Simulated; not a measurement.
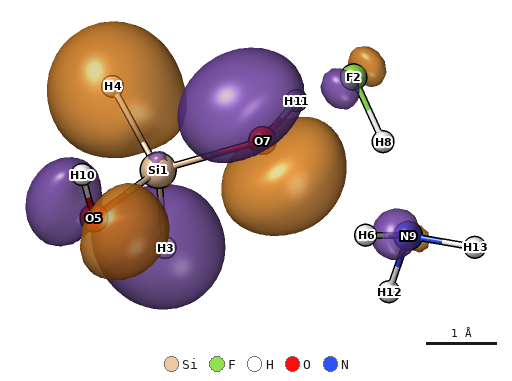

Figure. H4O2Si···HF···NH3. The HOMO at ±0.1 Å⁻³ᐟ² (orange and purple are the two phases), seen at a tilt.

Computed with RKS PBE-D4/cc-pVDZ.

Input

```
crystal:
  periodic: [false, false, false]
  atoms:
    - { symbol: Si, position_ang: [-0.987958, 1.281586, 0.252851] }
    - { symbol: F, position_ang: [1.851655, 0.687314, -0.437421] }
    - { symbol: H, position_ang: [-0.99087, 0.999045, -1.224074] }
    - { symbol: H, position_ang: [-0.299376, 2.583343, 0.590351] }
    - { symbol: O, position_ang: [-2.631967, 1.282067, 0.646262] }
    - { symbol: H, position_ang: [0.349786, -1.784006, -0.091596] }
    - { symbol: O, position_ang: [-0.226061, 0.007571, 1.173698] }
    - { symbol: H, position_ang: [1.525367, -0.133134, -0.71541] }
    - { symbol: "N", position_ang: [0.878294, -2.35049, -0.766292] }
    - { symbol: H, position_ang: [-2.796945, 1.41317, 1.59971] }
    - { symbol: H, position_ang: [0.724666, 0.247183, 1.228405] }
    - { symbol: H, position_ang: [0.722974, -1.968113, -1.708708] }
    - { symbol: H, position_ang: [1.880534, -2.265435, -0.547878] }
basis:
  gaussian: { orbitals: cc-pVDZ }
hamiltonian:
  xc: pbe
  dispersion: d4
relax:
  f_tol: 0.03
  max_steps: 50
output:
  orbitals: {}
```

Command:

```sh
dft run input.yaml --threads 2 --pin off --max-ram 3072MiB --backend cpu --events-out ev --progress --plain --runs-dir out
```

The fields are those of the relaxed geometry.

Describe this orbital and give its energy.

By Hirshfeld shares it lies mainly on O7 (about 45 %), Si1 (about 15 %), H4 (about 15 %), O5 (about 10 %) and H3 (about 10 %). Its energy is −6.48 eV.

Cost: a run of the PBE-D4/cc-pVDZ relaxation behind this (13 atoms in its input) took 40 s on 2 threads of Arm Neoverse V1, with a peak memory of 0.15 GiB. The host was shared, so the time is rough. The program was a development build.
